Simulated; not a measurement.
# F replacing H on C(111): surface dipole against coverage (PBE)

Each F that replaces an H shifts the vacuum level above C(111). What is the shift at the coverage left out?

All values are computed: unnamed code, PBE, plane waves, scalar-relativistic unless marked; slabs or sheets with vacuum, the vacuum level from the planar mean of the electrostatic potential. 2×2 cells, hydrogen on the lower face and on the other top atoms.

| groups in the cell | upper less lower face (eV) | shift a group (eV) |
| --- | --- | --- |
| 1 | +1.34 | +1.34 |
| 2 | ? | ? |
| 3 | +3.69 | +1.23 |
| 4 | +4.64 | +1.16 |

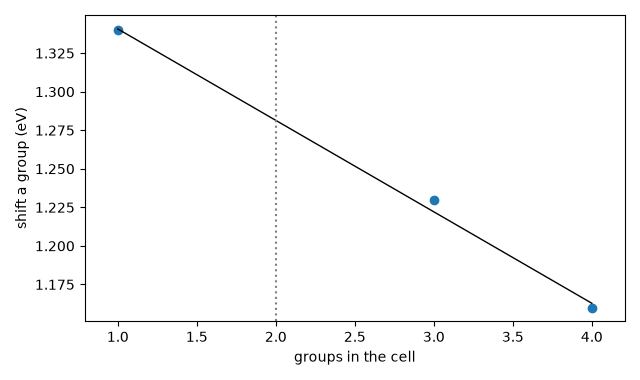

The shown rows (points), the fit (line) and the place of the withheld row (dotted).

**Fit.** A least-squares line through the shown values, as rounded, is shift a group = 1.40 − 0.0593 × groups; it misses them by 0.01 eV at most. The fit misses the rows by 0.00 eV on average, and their plain mean by 0.06 eV, so the fit does better. A shift a group that shrinks with coverage is depolarisation: each dipole feels the opposing field of its neighbours.

**The withheld row.** The prediction is 1.40 − 0.0593 × (2) = 1.28 eV. The run gave upper less lower face +2.59 eV, shift a group +1.29 eV. The miss in shift a group is +0.01 eV, within the scatter of the fitted rows. The mean of the shown rows would have missed by +0.05 eV.

One arrangement a coverage.

Wall times in the study that this comes from, which may hold more runs than are used here (PBE, 32 atoms, k-mesh 6×6×1, cutoff 420 eV), on shared hosts:

| run | formula | hardware | wall time |
| --- | --- | --- | --- |
| relaxation of atoms | H7C24F | 4 threads of Intel Xeon at 2.80GHz (Skylake/Cascade Lake) | 38 s |
| SCF, states at listed k-points, fields at the nuclei and DOS | H7C24F | 4 threads of Intel Xeon at 2.80GHz (Skylake/Cascade Lake) | 55 s |
| relaxation of atoms | H3C12F | 4 threads of Arm Neoverse V1 | 71 s |
| SCF, states at listed k-points and DOS | H3C12F | 4 threads of Arm Neoverse V1 | 1.8 min |
| relaxation of atoms | H5C24F3 | 4 threads of Arm Neoverse V1 | 34 s |
| SCF, states at listed k-points and DOS | H5C24F3 | 4 threads of Arm Neoverse V1 | 87 s |
| relaxation of atoms | HC6F | 4 threads of Arm Neoverse V1 | 35 s |
| SCF, states at listed k-points and DOS | HC6F | 4 threads of Arm Neoverse V1 | 90 s |
